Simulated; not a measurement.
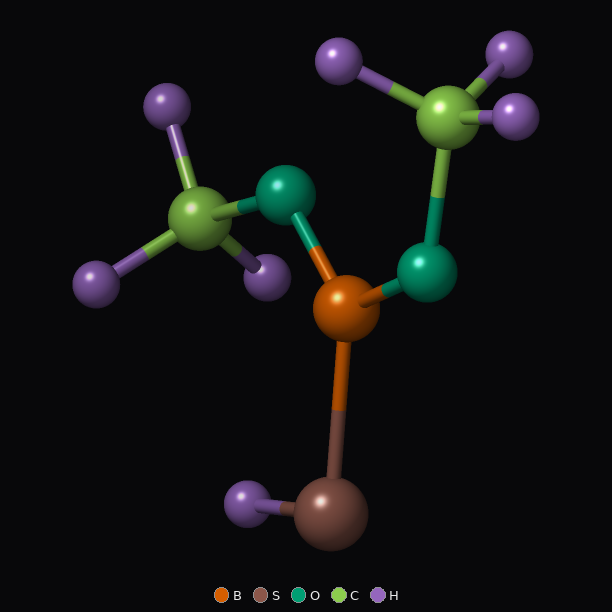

Rendered structure (ball-and-stick style).

Question: Count the atoms of each element.

Answer: C2H7BO2S, 13 atoms: 2 carbon, 7 hydrogen, 1 boron, 2 oxygen and 1 sulfur.

Question: Count the bonded pairs by element.

Answer: 6 C–H, 2 B–O, 2 C–O, 1 B–S, 1 S–H. Sticks follow a distance rule.

The parts below concern this one geometry. Atoms keep their numbers from picture to picture. Computed geometry: PBE0-D4/def2-TZVP optimisation.

**Symmetry**

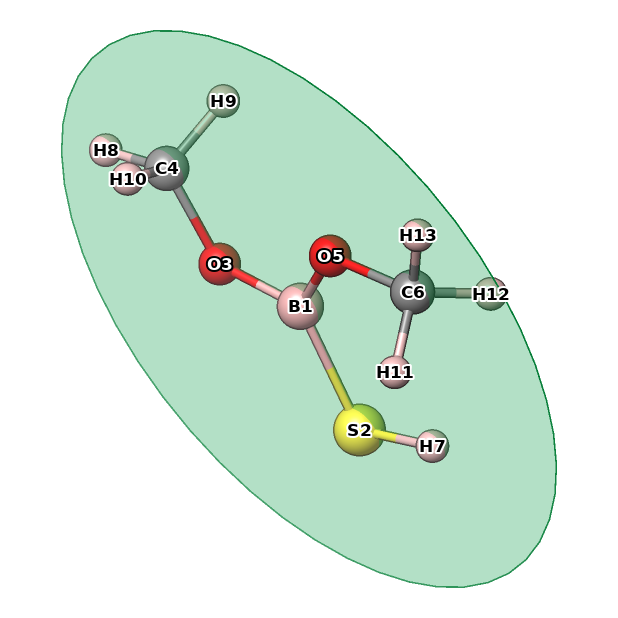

A disc through the centre of mass is drawn in. Depth is shown by fading: the farther an atom, the more it takes the colour of the background.

Question: Is the plane of the disc a mirror plane of the structure?

Answer: Yes. The reflection leaves B1, S2, O3, C4, O5, C6, H7, H8, H13 in place and moves H9 ↔ H10; H11 ↔ H12. The point group is Cs.

**Electronic properties**

Properties computed with RKS PBE0-D4/def2-TZVPP.

Question: What is the HOMO energy (Kohn–Sham orbital)?

Answer: −7.37 eV.

Question: Give the LUMO energy (Kohn–Sham orbital) at this level.

Answer: 0.72 eV.

Question: Give the dispersion correction at this level.

Answer: −22.2 kJ/mol.

**Charges**

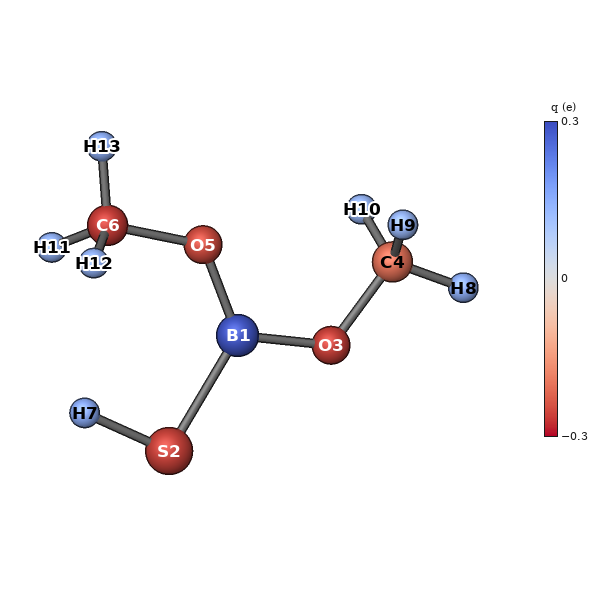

Atoms are coloured by their Mulliken charges. Level of theory: RKS PBE0-D4/def2-TZVP.

Question: Which atom carries the highest charge (most positive or least negative)?

Answer: B1 (0.28 e).

Question: And the lowest?

Answer: O3, C6 (−0.26 e).

List the Mulliken charges.

```
atom  value (e)
  B1       0.28
  S2      −0.25
  O3      −0.26
  C4      −0.20
  O5      −0.25
  C6      −0.26
  H7       0.15
  H8       0.14
  H9       0.12
 H10       0.12
 H11       0.13
 H12       0.13
 H13       0.14
```

**Dipole moment**

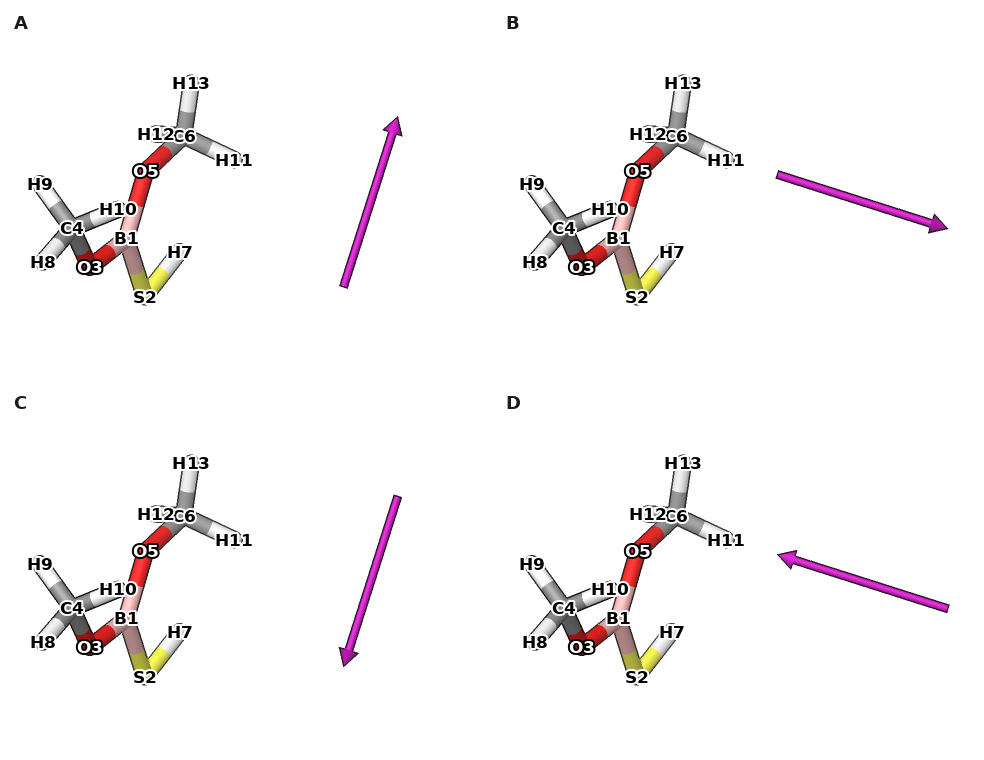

The same molecule four times, each with an arrow. Method: RKS PBE0-D4/def2-TZVP.

Question: Which arrow points along the dipole moment, from the negative to the positive end?

Answer: A. The dipole moment is 2.62 D; it points from the side of S2, H8 to the side of H13 (the outermost atoms at the two ends).

Mulliken values depend strongly on the basis set and can even reverse the polarity of a bond.

Wall-clock times with 13 atoms in the input: PBE0-D4/def2-TZVPP, 5.5 s on 2 threads; PBE0-D4/def2-TZVP relaxation, 12 s on one NVIDIA H100 GPU, with 2 threads; PBE0-D4/def2-TZVP vibrational analysis, 69 s on one NVIDIA H100 GPU, with 2 threads. They ran on 2 threads of AMD EPYC 7R13, plus one NVIDIA H100 GPU for 2 of the runs. Launch command of the longest: `dft run in.yaml --threads 2 --pin off --events-out ev --progress --plain --max-ram 20480MiB --backend cuda --devices 0, --max-vram 18GiB`. The times give a sense of scale, and aren't a controlled comparison. The hosts and some GPUs were shared with other jobs. The program was a development build.
